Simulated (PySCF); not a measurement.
CH6FNSi, SMILES `CN[SiH2]F`.

Computed with PySCF, CAM-B3LYP/6-311G**, geometry: GFN2-xTB. No frequency check shows the geometry to be a minimum. Without diffuse functions Rydberg states are missing, so the states' numbers hold for this basis only.

The calculation's input:

```python
import numpy as np
from pyscf import gto, scf, dft, tdscf
from pyscf.scf import atom_ks, atom_hf
from scipy.linalg import block_diag

def solve(mol, dm0=None, hcore=None):
    mf = (dft.UKS if mol.spin else dft.RKS)(mol, xc='camb3lyp')
    mf.grids.level = 3
    mf = mf.density_fit(auxbasis='def2-universal-jkfit')
    mf.conv_tol, mf.max_cycle = 1e-8, 80
    if hcore is not None:
        mf.get_hcore = lambda *args: hcore
    mf.kernel(dm0)
    if not mf.converged:
        mf = mf.newton().run(mf.mo_coeff, mf.mo_occ, max_cycle=30)
    assert mf.converged, 'SCF not converged'
    return mf

mol = gto.M(atom='''
C      1.95446     0.42841     0.14874
N      0.91057    -0.43494    -0.35328
Si    -0.70713    -0.46305     0.18790
F     -1.54813     0.86608    -0.19775
H      1.71646     0.71842     1.16937
H      2.05850     1.33965    -0.45009
H      2.91249    -0.09639     0.14995
H      1.13499    -0.80703    -1.26238
H     -1.37008    -1.54261    -0.51740
H     -0.72013    -0.44995     1.64024
''', basis='6-311g**', charge=0, spin=0, verbose=4)
mf = solve(mol)
td = mf.TDA()
td.nstates, td.singlet, td.conv_tol = 6, True, 1e-5
td.kernel()
td.analyze()
x, y = np.array([p[0] for p in td.xy]), np.array([p[1] + 0 * p[0] for p in td.xy])
f, mu = td.oscillator_strength(), td.transition_dipole()
nto = [td.get_nto(state=i + 1, verbose=4) for i in range(len(td.e))]
# spherically averaged free atoms, for the promolecule
atm = atom_ks.get_atm_nrks(mol, xc='camb3lyp')
pro = block_diag(*[(atm[a[0]][2] * atm[a[0]][3]) @ atm[a[0]][2].T for a in mol._atom])
np.savez('result.npz', e=td.e, f=f, ok=td.converged, w=[n[0] for n in nto], nto=[n[1] for n in nto], x=x, y=y, c=mf.mo_coeff, occ=mf.mo_occ, eps=mf.mo_energy, pro=pro, mu=mu)
```

Run with:

```sh
OMP_NUM_THREADS=1 python input.py
```

The run took 5 min on 1 thread of Arm Neoverse V1 (shared host), peak memory 0.63 GiB.

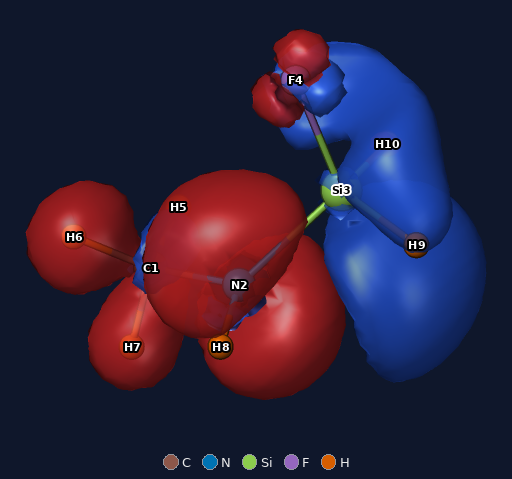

Unrelaxed difference density of S₂ less the ground state (TDA singlet states), ±0.015 e/Å³; blue: gain, red: loss.

### How does the charge move on excitation?

0.80 e is displaced in all, of which about 0.6 e passes between atoms: N2 (0.49 e) and C1 (0.05 e) lose electrons and Si3 (0.34 e) and H9 (0.07 e) gain them. The state: 7.74 eV (160 nm), f = 0.120 (bright), partly diffuse acceptor orbital, which a basis without diffuse functions describes poorly; the leading pair carries 98 %; hole on N2 (58 %), Si3 (11 %) and C1 (10 %), electron on Si3 (45 %), N2 (9 %) and F4 (9 %) (atom shares of so diffuse an orbital are rough); their centroids lie 1.3 Å apart.
